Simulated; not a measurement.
# Zr3SiW: from a guess to a relaxed structure

Where does this trial cell of Zr3SiW go when cell and atoms are let free?

Program: an electronic-structure code. Level of theory: DFT PBE, scalar-relativistic, plane waves, PAW. These are calculated values, not measurements.

### Step 1. The structure to begin with

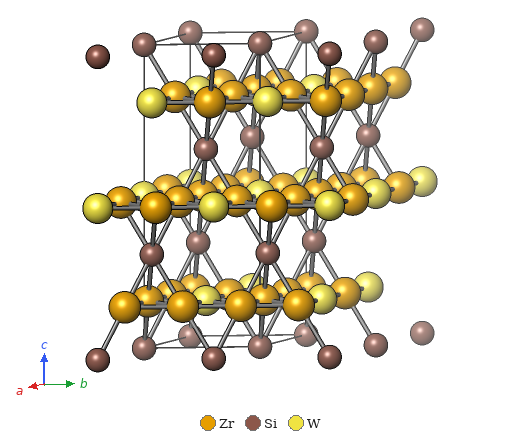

The starting structure, seen slightly off an axis (zirconium amber, silicon brown, tungsten yellow). 2×2×1 cells are drawn. Atoms on the faces are drawn again on the opposite ones. The cell drawn here is the conventional one.

Coordinates:

```
CELL_PARAMETERS angstrom
2.41392 1.39368 4.20801
-2.41392 1.39368 4.20801
0.00000 -2.78736 4.20801
ATOMIC_POSITIONS crystal
Zr 0.00000 0.00000 0.50000
Zr 0.50000 0.00000 0.00000
Zr 0.00000 0.50000 0.00000
Si 0.00000 0.00000 0.00000
W 0.50000 0.50000 0.50000
```

Recipe of the guess: random cell by space group and Wyckoff sites (R-3m, No. 166). Lengths come from tabulated atomic sizes and are only a guess.

### Step 2. Probe: one point on a coarse mesh

input.yaml reads:

```yaml
crystal:
  lattice:
    - [2.41392148, 1.39367821, 4.20801493]
    - [-2.41392148, 1.39367821, 4.20801493]
    - [0.0, -2.78735643, 4.20801493]
  atoms:
    - { symbol: Zr, position: [0.0, 0.0, 0.5] }
    - { symbol: Zr, position: [0.5, 0.0, 0.0] }
    - { symbol: Zr, position: [0.0, 0.5, 0.0] }
    - { symbol: Si, position: [0.0, 0.0, 0.0] }
    - { symbol: W, position: [0.5, 0.5, 0.5] }
basis:
  ecutwfc: 420
kpoints:
  mp_grid: { grid: [6, 6, 6] }
hamiltonian:
  xc: pbe
scf:
  occupations: { method: gaussian, width: 0.1 }
  lower_state_search: "off"
output:
  forces: true
  stress: true
  eigenvalues: true
```

The run is started by

```sh
$ dft run input.yaml --threads 1 --pin off --max-ram 2560MiB --backend cpu --events-out ev --progress --plain --runs-dir out
```

Output, shortened:

```text
[...]
SCF converged after 7 iterations
Free energy (F): -23557.228100 eV
[...]
E sigma→0 (E₀):  -23557.220535 eV
Entropy (-TS):   -0.015129 eV (-3.026 meV/atom)
Fermi energy:    17.191370 eV
[...]
--- Forces (eV/Å), atoms counted from 1 ---
  atom   1  Zr     0.00000000    -0.00000000     0.00000000
  atom   2  Zr     0.00000000     0.00000000     0.00000000
  atom   3  Zr     0.00000000    -0.00000000    -0.00000000
  atom   4  Si    -0.00000000     0.00000000     0.00000000
  atom   5  W     -0.00000000    -0.00000000    -0.00000000
[...]
--- Stress (GPa, compression-positive) ---
      100.793326       0.000000       0.000000
        0.000000     100.793326       0.000000
        0.000000       0.000000      35.367554
  P = ⅓ Tr σ = 78.9847 GPa (789.847 kbar)
--- Band table (eV; the first three rows and the last of 32) ---
[...]
```

Wall time 2.8 s (1 thread of Intel Xeon 6975P-C (Granite Rapids), shared host); peak memory 0.45 GiB.

Read-out: pressure 79.0 GPa, largest force 0.00 eV/Å, gap on this mesh none (metal). A cheap, loose relaxation comes first.

(Part 1 of 3 ends here.)
